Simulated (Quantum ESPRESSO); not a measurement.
# AlN(11-20): a series in the number of layers, part 3 of 13

Aim: how the results for AlN(11-20) change with the number of layers.

Quantum ESPRESSO 7.5; plane-wave DFT, PBE, GBRV ultrasoft pseudopotentials.

So far. Step 2 (Variable-cell relaxation of the reference):  The last row is no step: it is a fresh SCF in the final cell with a new plane-wave basis, -0 meV from the row before.

## (4) Relaxing the ions, 3 layers

What the set-up leaves free in this member is relaxed.

System of this step: AlN(11-20), 3 layers. The cell holds 12 atoms: 6 Al and 6 N. Cell: a = 5.424 Å, b = 5.023 Å, c = 19.141 Å, α = 90.0°, β = 90.0°, γ = 90.0°. It derives from AlN. Vacuum lies along c.

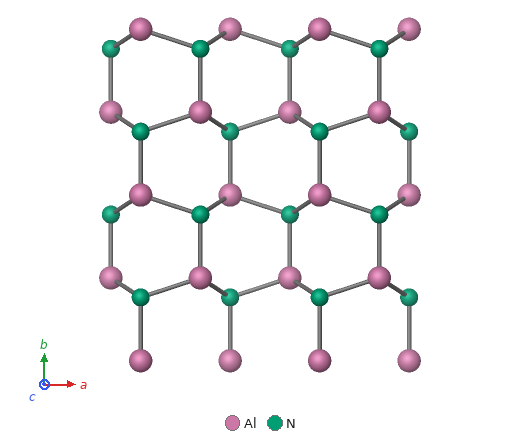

The cell of this step (aluminium pink, nitrogen teal). 2×2×1 cells are drawn. Some periodic images of atoms are drawn too.

m0.relax.in reads:

```
&control
  prefix = 'm0.relax'
  outdir = './out'
  pseudo_dir = './pseudo'
  nstep = 90
  forc_conv_thr = 6e-05
  calculation = 'relax'
  etot_conv_thr = 1e-07
/
&system
  ibrav = 0
  nat = 12
  ntyp = 2
  ecutwfc = 40
  ecutrho = 200
  occupations = 'fixed'
/
&electrons
  conv_thr = 1e-10
  mixing_beta = 0.4
  electron_maxstep = 120
/
&ions
/
ATOMIC_SPECIES
  Al  26.9815  al_pbe_v1.uspp.F.UPF
  N   14.0070  n_pbe_v1.2.uspp.F.UPF
CELL_PARAMETERS angstrom
  5.42440360500000 0.00000000000000 0.00000000000000
  0.00000000000000 5.02318495200000 0.00000000000000
  0.00000000000000 0.00000000000000 19.14118165613099
ATOMIC_POSITIONS crystal
  Al  0.333333333300 0.000000000000 0.418191322530
  Al  0.666666666700 0.500000000000 0.418191322530
  N   0.333333333300 0.382000000000 0.418191322530
  N   0.666666666700 0.882000000000 0.418191322530
  Al  0.833333333300 0.000000000000 0.500000000000
  Al  0.166666666700 0.500000000000 0.500000000000
  N   0.833333333300 0.382000000000 0.500000000000
  N   0.166666666700 0.882000000000 0.500000000000
  Al  0.333333333300 0.000000000000 0.581808677470
  Al  0.666666666700 0.500000000000 0.581808677470
  N   0.333333333300 0.382000000000 0.581808677470
  N   0.666666666700 0.882000000000 0.581808677470
K_POINTS automatic
  4 4 1 0 0 0
```

Command:

```
$ OMP_NUM_THREADS=1 mpirun -n 4 pw.x -nk 1 -in m0.relax.in > m0.relax.out
```

Output:

```text
[banner, memory and clock lines left out]
Program PWSCF v.7.5 starts

          URL

     Message from routine setup:
     using ibrav=0 with symmetry is DISCOURAGED, use correct ibrav instead

     bravais-lattice index     =            0
     lattice parameter (alat)  =      10.2506  a.u.
     unit-cell volume          =    3519.6259 (a.u.)^3
     number of atoms/cell      =           12
     number of atomic types    =            2
     number of electrons       =        48.00
     number of Kohn-Sham states=           24
     kinetic-energy cutoff     =      40.0000  Ry
     charge density cutoff     =     200.0000  Ry
     scf convergence threshold =      1.0E-10
     mixing beta               =       0.4000
     number of iterations used =            8  plain     mixing
     energy convergence thresh.=      1.0E-07
     force convergence thresh. =      6.0E-05
     Exchange-correlation= SLA  PW   PBE  PBE
                           (   1   4   3   4   0   0   0)
     nstep                     =           90

     celldm(1)=  10.250637  celldm(2)=   0.000000  celldm(3)=   0.000000
     celldm(4)=   0.000000  celldm(5)=   0.000000  celldm(6)=   0.000000

     crystal axes: (cart. coord. in units of alat)
               a(1) = (   1.000000   0.000000   0.000000 )
               a(2) = (   0.000000   0.926035   0.000000 )
               a(3) = (   0.000000   0.000000   3.528716 )

     reciprocal axes: (cart. coord. in units 2 pi/alat)
               b(1) = (  1.000000  0.000000  0.000000 )
               b(2) = (  0.000000  1.079873  0.000000 )
               b(3) = (  0.000000  0.000000  0.283389 )

     PseudoPot. # 1 for Al read from file:
     ./pseudo/al_pbe_v1.uspp.F.UPF
     Pseudo is Ultrasoft + core correction, Zval =  3.0
     Generated by new atomic code, or converted to UPF format
     Using radial grid of  893 points,  3 beta functions with:
                l(1) =   0
                l(2) =   1
                l(3) =   2
     Q(r) pseudized with  8 coefficients,  rinner =    0.900   0.900   0.900
                                                       0.900   0.900

     PseudoPot. # 2 for N  read from file:
     ./pseudo/n_pbe_v1.2.uspp.F.UPF
     Pseudo is Ultrasoft + core correction, Zval =  5.0
     Generated by new atomic code, or converted to UPF format
     Using radial grid of  729 points,  4 beta functions with:
                l(1) =   0
                l(2) =   0
                l(3) =   1
                l(4) =   1
     Q(r) pseudized with  8 coefficients,  rinner =    0.900   0.900   0.900

     atomic species   valence    mass     pseudopotential
     Al                3.00    26.98150     Al( 1.00)
     N                 5.00    14.00700     N ( 1.00)

      4 Sym. Ops. (no inversion) found ( 2 have fractional translation)

   Cartesian axes

     site n.     atom                  positions (alat units)
         1        Al     tau(   1) = (   0.3333333   0.0000000   1.4756786  )
         2        Al     tau(   2) = (   0.6666667   0.4630173   1.4756786  )
         3        N      tau(   3) = (   0.3333333   0.3537452   1.4756786  )
         4        N      tau(   4) = (   0.6666667   0.8167624   1.4756786  )
         5        Al     tau(   5) = (   0.8333333   0.0000000   1.7643582  )
         6        Al     tau(   6) = (   0.1666667   0.4630173   1.7643582  )
         7        N      tau(   7) = (   0.8333333   0.3537452   1.7643582  )
         8        N      tau(   8) = (   0.1666667   0.8167624   1.7643582  )
         9        Al     tau(   9) = (   0.3333333   0.0000000   2.0530378  )
        10        Al     tau(  10) = (   0.6666667   0.4630173   2.0530378  )
        11        N      tau(  11) = (   0.3333333   0.3537452   2.0530378  )
        12        N      tau(  12) = (   0.6666667   0.8167624   2.0530378  )

     number of k points=     9
                       cart. coord. in units 2pi/alat
        k(    1) = (   0.0000000   0.0000000   0.0000000), wk =   0.1250000
        k(    2) = (   0.0000000   0.2699683   0.0000000), wk =   0.2500000
        k(    3) = (   0.0000000  -0.5399367   0.0000000), wk =   0.1250000
        k(    4) = (   0.2500000   0.0000000   0.0000000), wk =   0.2500000
        k(    5) = (   0.2500000   0.2699683   0.0000000), wk =   0.5000000
        k(    6) = (   0.2500000  -0.5399367   0.0000000), wk =   0.2500000
        k(    7) = (  -0.5000000   0.0000000   0.0000000), wk =   0.1250000
        k(    8) = (  -0.5000000   0.2699683   0.0000000), wk =   0.2500000
        k(    9) = (  -0.5000000  -0.5399367   0.0000000), wk =   0.1250000

     Dense  grid:   168083 G-vectors     FFT dimensions: (  48,  48, 180)

     Smooth grid:   120263 G-vectors     FFT dimensions: (  45,  40, 150)

     Initial potential from superposition of free atoms

     starting charge      47.9852, renormalised to      48.0000

     negative rho (up, down):  3.952E-04 0.000E+00
     Starting wfcs are   48 randomized atomic wfcs

     per-process dynamical memory:    58.7 Mb

     Self-consistent Calculation

     iteration #  1     ecut=    40.00 Ry     beta= 0.40
     Davidson diagonalization with overlap
     ethr =  1.00E-02,  avg # of iterations =  2.0

     negative rho (up, down):  4.100E-04 0.000E+00

     total energy              =    -160.33656019 Ry
     estimated scf accuracy    <       5.25121251 Ry

     iteration #  2     ecut=    40.00 Ry     beta= 0.40
     Davidson diagonalization with overlap
     ethr =  1.00E-02,  avg # of iterations =  2.1

     negative rho (up, down):  5.830E-04 0.000E+00

     total energy              =    -161.60753674 Ry
     estimated scf accuracy    <       0.26435057 Ry

     iteration #  3     ecut=    40.00 Ry     beta= 0.40
     Davidson diagonalization with overlap
     ethr =  5.51E-04,  avg # of iterations =  3.3

     negative rho (up, down):  7.050E-04 0.000E+00

     total energy              =    -161.60334033 Ry
     estimated scf accuracy    <       0.09522597 Ry

     iteration #  4     ecut=    40.00 Ry     beta= 0.40
     Davidson diagonalization with overlap
     ethr =  1.98E-04,  avg # of iterations =  2.7

     negative rho (up, down):  8.255E-04 0.000E+00

     total energy              =    -161.62707419 Ry
     estimated scf accuracy    <       0.02769353 Ry

     iteration #  5     ecut=    40.00 Ry     beta= 0.40
     Davidson diagonalization with overlap
     ethr =  5.77E-05,  avg # of iterations =  1.6

     negative rho (up, down):  8.954E-04 0.000E+00

     total energy              =    -161.62434815 Ry
     estimated scf accuracy    <       0.00837336 Ry

     iteration #  6     ecut=    40.00 Ry     beta= 0.40
[...]
-6.6560  -6.6536  -6.2960  -5.7743  -5.5054  -5.3077  -4.7335  -4.5178
    -4.2920  -4.0497  -3.6070  -3.3757  -3.3712  -2.8256  -2.7577  -2.2595

          k = 0.2500 0.2700 0.0000 ( 15012 PWs)   bands (ev):

   -16.8994 -16.0285 -15.3652 -15.2878 -15.0174 -14.6512  -7.5395  -7.3691
    -6.9939  -6.9566  -6.2106  -5.7135  -5.2156  -5.0749  -4.6841  -4.3960
    -4.0291  -3.7899  -3.7129  -3.4564  -3.3082  -3.0289  -2.6187  -2.3288

          k = 0.2500-0.5399 0.0000 ( 15024 PWs)   bands (ev):

   -16.3937 -16.3937 -15.3244 -15.3244 -14.9708 -14.9708  -7.5483  -7.5483
    -6.9101  -6.9101  -6.2533  -6.2533  -4.7792  -4.7792  -4.4226  -4.4226
    -3.8750  -3.8750  -3.4954  -3.4954  -3.1720  -3.1720  -2.5006  -2.5006

          k =-0.5000 0.0000 0.0000 ( 15068 PWs)   bands (ev):

   -16.6701 -16.5840 -15.3874 -15.1600 -14.8381 -14.5446  -7.3042  -7.1609
    -6.9219  -6.7921  -6.2647  -5.6986  -5.6963  -5.2966  -4.8849  -4.4260
    -4.1121  -4.1056  -3.8082  -3.4022  -3.0408  -2.9508  -2.5992  -2.3345

          k =-0.5000 0.2700 0.0000 ( 15060 PWs)   bands (ev):

   -16.5159 -16.4213 -15.3613 -15.2635 -15.1066 -14.6639  -7.4281  -7.3113
    -7.2355  -6.3955  -6.2886  -6.0343  -5.2244  -5.0746  -4.8812  -4.2467
    -3.9461  -3.8963  -3.6629  -3.2668  -3.2098  -3.1620  -2.5006  -2.3572

          k =-0.5000-0.5399 0.0000 ( 14972 PWs)   bands (ev):

   -16.2260 -16.2260 -15.5505 -15.5505 -14.9618 -14.9618  -7.3180  -7.3180
    -7.1392  -7.1392  -6.3325  -6.3325  -4.5170  -4.5170  -3.9971  -3.9971
    -3.9138  -3.9138  -3.6743  -3.6743  -3.4421  -3.4421  -2.4287  -2.4287

     highest occupied level (ev):    -2.2034

!    total energy              =    -161.73266393 Ry
     estimated scf accuracy    <          3.8E-12 Ry

     The total energy is the sum of the following terms:
     one-electron contribution =   -1066.50967390 Ry
     hartree contribution      =     547.20868606 Ry
     xc contribution           =     -58.73019644 Ry
     ewald contribution        =     416.29852035 Ry

     convergence has been achieved in   8 iterations

     negative rho (up, down):  1.074E-03 0.000E+00

     Forces acting on atoms (cartesian axes, Ry/au):

     atom    1 type  1   force =     0.00020501   -0.00058661    0.00033018
     atom    2 type  1   force =    -0.00020501   -0.00058661    0.00033018
     atom    3 type  2   force =    -0.00130564    0.00044973   -0.00115694
     atom    4 type  2   force =     0.00130564    0.00044973   -0.00115694
     atom    5 type  1   force =    -0.00010942   -0.00044357    0.00000000
     atom    6 type  1   force =     0.00010942   -0.00044357    0.00000000
     atom    7 type  2   force =    -0.00039774    0.00071734    0.00000000
     atom    8 type  2   force =     0.00039774    0.00071734    0.00000000
     atom    9 type  1   force =     0.00020501   -0.00058661   -0.00033018
     atom   10 type  1   force =    -0.00020501   -0.00058661   -0.00033018
     atom   11 type  2   force =    -0.00130564    0.00044973    0.00115694
     atom   12 type  2   force =     0.00130564    0.00044973    0.00115694

     Total force =     0.004090     Total SCF correction =     0.000003
     Energy error            =      4.2E-05 Ry
     Gradient error          =      1.3E-03 Ry/Bohr

     number of scf cycles    =  11
     number of bfgs steps    =  10

     energy             old  =    -161.7326214364 Ry
     energy             new  =    -161.7326639323 Ry

     CASE: energy            _new < energy            _old

     new trust radius        =       0.0046095662 bohr
     new conv_thr            =            2.2E-11 Ry

ATOMIC_POSITIONS (crystal)
Al               0.3640144906        0.0166069987        0.4267272476
Al               0.6359855094        0.5166069987        0.4267272476
N                0.3309381795        0.3722004434        0.4184007784
N                0.6690618205        0.8722004434        0.4184007784
Al               0.8355257170       -0.0071008010        0.5000000000
Al               0.1644742830        0.4928991990        0.5000000000
N                0.8325465092        0.3754859169        0.5000000000
N                0.1674534908        0.8754859169        0.5000000000
Al               0.3640144906        0.0166069987        0.5732727524
Al               0.6359855094        0.5166069987        0.5732727524
N                0.3309381795        0.3722004434        0.5815992216
N                0.6690618205        0.8722004434        0.5815992216

     XML data file
     NEW-OLD atomic charge density approx. for the potential

     negative rho (up, down):  1.074E-03 0.000E+00

     per-process dynamical memory:   100.2 Mb

     Self-consistent Calculation

     iteration #  1     ecut=    40.00 Ry     beta= 0.40
     Davidson diagonalization with overlap
     ethr =  1.00E-06,  avg # of iterations =  3.0

     Threshold (ethr) on eigenvalues was too large:
     Diagonalizing with lowered threshold

     Davidson diagonalization with overlap
     ethr =  2.56E-08,  avg # of iterations =  3.4

     negative rho (up, down):  1.074E-03 0.000E+00

     total energy              =    -161.73268679 Ry
     estimated scf accuracy    <       0.00001892 Ry

     iteration #  2     ecut=    40.00 Ry     beta= 0.40
     Davidson diagonalization with overlap
     ethr =  3.94E-08,  avg # of iterations =  2.0

     negative rho (up, down):  1.074E-03 0.000E+00

     total energy              =    -161.73268803 Ry
     estimated scf accuracy    <       0.00000248 Ry

     iteration #  3     ecut=    40.00 Ry     beta= 0.40
     Davidson diagonalization with overlap
     ethr =  5.17E-09,  avg # of iterations =  2.0

     negative rho (up, down):  1.075E-03 0.000E+00

     total energy              =    -161.73268836 Ry
     estimated scf accuracy    <       0.00000026 Ry

     iteration #  4     ecut=    40.00 Ry     beta= 0.40
     Davidson diagonalization with overlap
     ethr =  5.33E-10,  avg # of iterations =  2.6

     negative rho (up, down):  1.075E-03 0.000E+00

     total energy              =    -161.73268840 Ry
     estimated scf accuracy    <       0.00000003 Ry

     iteration #  5     ecut=    40.00 Ry     beta= 0.40
     Davidson diagonalization with overlap
     ethr =  7.12E-11,  avg # of iterations =  2.8

     negative rho (up, down):  1.075E-03 0.000E+00

     total energy              =    -161.73268840 Ry
     estimated scf accuracy    <          2.3E-09 Ry

     iteration #  6     ecut=    40.00 Ry     beta= 0.40
     Davidson diagonalization with overlap
     ethr =  4.72E-12,  avg # of iterations =  3.7

     negative rho (up, down):  1.075E-03 0.000E+00

     total energy              =    -161.73268840 Ry
     estimated scf accuracy    <          2.1E-10 Ry

     iteration #  7     ecut=    40.00 Ry     beta= 0.40
     Davidson diagonalization with overlap
     ethr =  4.39E-13,  avg # of iterations =  3.7

     negative rho (up, down):  1.075E-03 0.000E+00

     total energy              =    -161.73268840 Ry
     estimated scf accuracy    <          4.1E-11 Ry

     iteration #  8     ecut=    40.00 Ry     beta= 0.40
     Davidson diagonalization with overlap
     ethr =  1.00E-13,  avg # of iterations =  2.9

     negative rho (up, down):  1.075E-03 0.000E+00

     End of self-consistent calculation

          k = 0.0000 0.0000 0.0000 ( 15031 PWs)   bands (ev):

   -17.2703 -15.7759 -15.4468 -15.0670 -14.9898 -14.5023  -8.0504  -7.4971
    -6.4960  -6.0252  -6.0142  -5.7904  -5.5945  -5.5341  -4.8604  -4.8483
    -4.0030  -4.0000  -3.8184  -3.4736  -3.0907  -2.8651  -2.7405  -2.2091

          k = 0.0000 0.2700 0.0000 ( 15053 PWs)   bands (ev):

   -17.0614 -15.9372 -15.3134 -15.1312 -15.0876 -14.6434  -7.7012  -7.5017
    -7.0712  -6.5938  -6.1352  -6.0634  -5.2414  -4.6541  -4.5960  -4.5441
    -4.0873  -3.9787  -3.8754  -3.5307  -3.0897  -3.0111  -2.6951  -2.3176

          k = 0.0000-0.5399 0.0000 ( 15012 PWs)   bands (ev):

   -16.5105 -16.5105 -15.1491 -15.1491 -14.9826 -14.9826  -7.7452  -7.7452
    -6.6037  -6.6037  -6.2194  -6.2194  -4.9817  -4.9817  -4.8928  -4.8928
    -3.7008
```

Run time: 6.6 min. Hardware: 4 MPI ranks of Arm Neoverse V1, shared host; peak memory 0.52 GiB; 26 min of CPU time.

The steps of the relaxation:

```tsv
step	energy less that of the first step (eV)	largest force (eV/Å)
1	0.0000	2.5957
2	-0.6227	1.9966
3	-1.0680	1.3026
4	-1.3343	0.4727
5	-1.3716	0.3994
6	-1.4076	0.2660
7	-1.4236	0.1829
8	-1.4292	0.1468
9	-1.4328	0.0732
10	-1.4335	0.0565
11	-1.4341	0.0463
12	-1.4344	0.0367
13	-1.4346	0.0200
14	-1.4346	0.0135
15	-1.4346	0.0063
16	-1.4347	0.0038
17	-1.4347	0.0027
18	-1.4347	0.0013
```

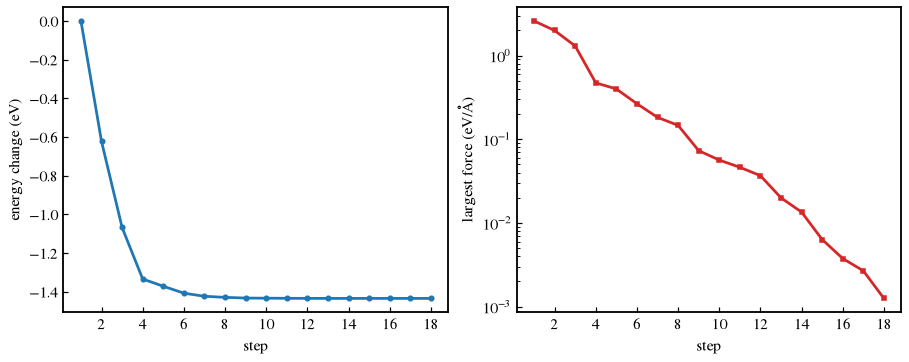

Energy and largest force along the relaxation.

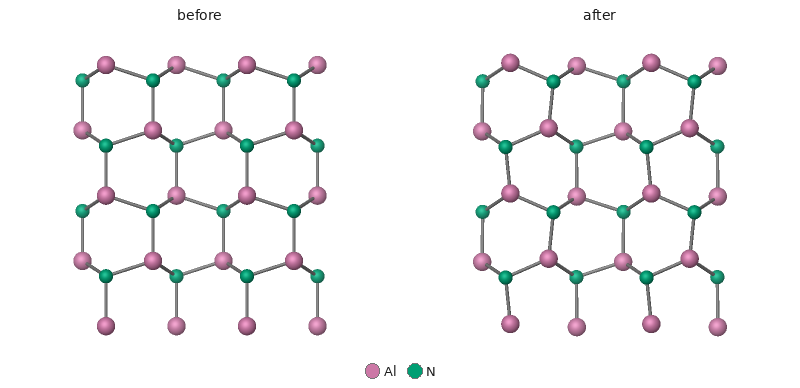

Before and after, at one scale.

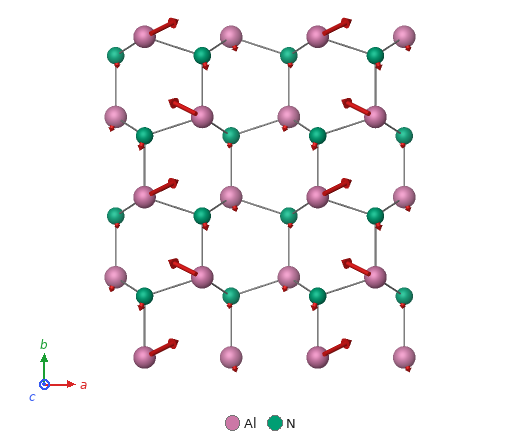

Displacements in the relaxation, exaggerated; the longest in the cell stands for 0.25 Å. 2×2×1 cells are drawn. Some periodic images of atoms are drawn too.

The atoms that moved most (Å):

```tsv
atom	dx	dy	dz	length
Al1	0.168	0.084	0.163	0.248
Al2	-0.168	0.084	0.163	0.248
Al9	0.168	0.084	-0.163	0.248
Al10	-0.168	0.084	-0.163	0.248
N11	-0.016	-0.048	-0.002	0.051
N3	-0.016	-0.048	0.002	0.051
N12	0.016	-0.048	-0.002	0.051
N4	0.016	-0.048	0.002	0.051
```

Final coordinates:

```cif
data_structure
_symmetry_space_group_name_H-M 'P 1'
_symmetry_Int_Tables_number 1
_cell_length_a 5.4244
_cell_length_b 5.0232
_cell_length_c 19.1412
_cell_angle_alpha 90.000
_cell_angle_beta 90.000
_cell_angle_gamma 90.000
_cell_volume 521.55
loop_
_atom_site_label
_atom_site_type_symbol
_atom_site_fract_x
_atom_site_fract_y
_atom_site_fract_z
_atom_site_occupancy
Al1 Al 0.36423 0.01663 0.42672 1
Al2 Al 0.63577 0.51663 0.42672 1
N3 N 0.33045 0.37235 0.41829 1
N4 N 0.66955 0.87235 0.41829 1
Al5 Al 0.83570 0.99267 0.50000 1
Al6 Al 0.16430 0.49267 0.50000 1
N7 N 0.83236 0.37537 0.50000 1
N8 N 0.16764 0.87537 0.50000 1
Al9 Al 0.36423 0.01663 0.57328 1
Al10 Al 0.63577 0.51663 0.57328 1
N11 N 0.33045 0.37235 0.58171 1
N12 N 0.66955 0.87235 0.58171 1
```

The relaxation lowers the energy by 120 meV an atom.

This step gave:

* free energy: -2200.4856 eV
* valence top, on the run's zero: -2.218 eV

(Continued in part 4 of 13.)

[Logs are printed without paths, hosts, clocks, repeated set-up lines and the standing remarks that a program may print on its own settings, such as how far it seeks lower states.]

[Hosts, paths, dates, database ids (printed as entryN), source tags and the programs' standing remarks are cut or masked in the printed files.]

[Maps of the electrostatic potential energy from the unnamed code leave out the sawtooth potential of an applied field or a dipole correction, so their vacuum need not be flat; planar profiles and work functions include it.]
